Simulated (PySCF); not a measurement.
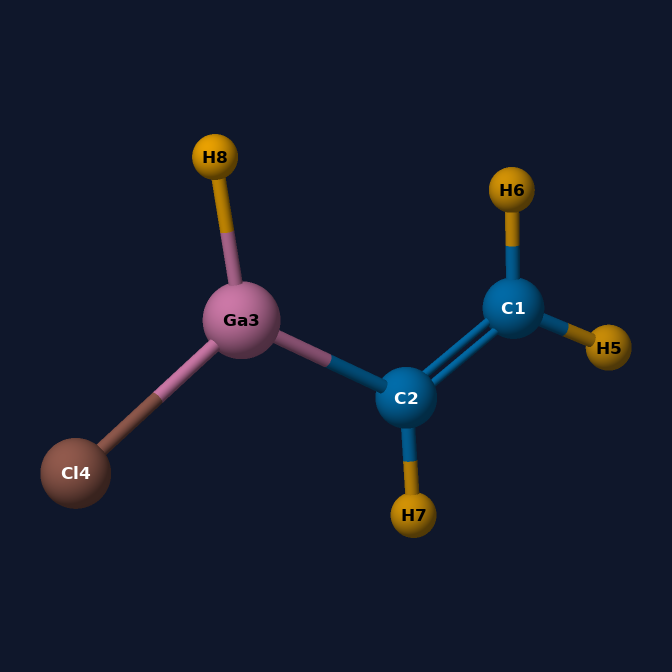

The geometry was computed by an optimisation with PBE0-D3(BJ)/def2-SVP. No frequency run is at hand to confirm it as a minimum. Properties computed with delta-SCF UKS SCAN, pcX-1 on the ionised atom, pcseg-1 elsewhere, spin-free X2C (PySCF 2.14.0).

Give the core-electron binding energies (to vacuum; p and d levels without spin–orbit splitting) of C1 1s, C2 1s, Cl4 1s, Cl4 2p.

```json
{"atom": "C1", "level": "1s", "binding energy (eV)": "291.0"}
{"atom": "C2", "level": "1s", "binding energy (eV)": "290.5"}
{"atom": "Cl4", "level": "1s", "binding energy (eV)": "2827.8"}
{"atom": "Cl4", "level": "2p", "binding energy (eV)": "205.8"}
```

Run time: the PySCF run behind this (8 atoms in its input) took 10 s on one thread of Arm Neoverse V2, with a peak memory of 0.52 GiB. The host was shared with other jobs.
